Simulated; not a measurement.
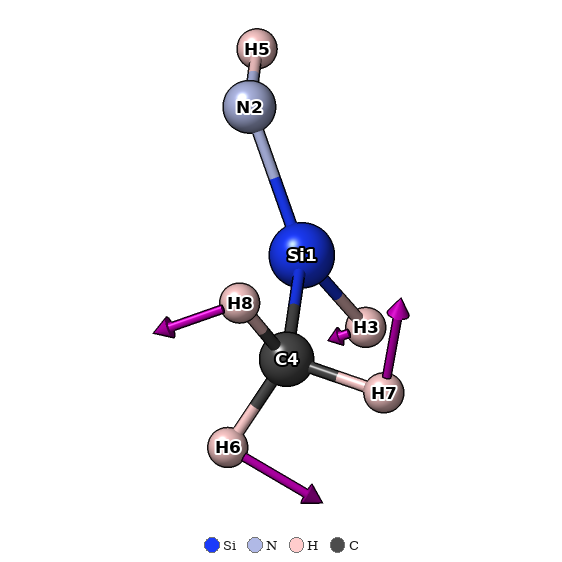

The arrows show one normal mode. Harmonic vibrations computed with RKS PBE0-D4/def2-TZVP at a stationary point of the same level.

Describe the motion.

Answer. A torsion or out-of-plane motion in which bond lengths and bond angles hardly change.

Estimate its harmonic wavenumber.

Answer. 114 cm⁻¹; it is mode 1 of 18 counted from the lowest.

Time and hardware: a run of the PBE0-D4/def2-TZVP vibrational analysis behind this (8 atoms in its input) took 26 s on 4 threads of Arm Neoverse V2. The host was shared, and the program was a development build.
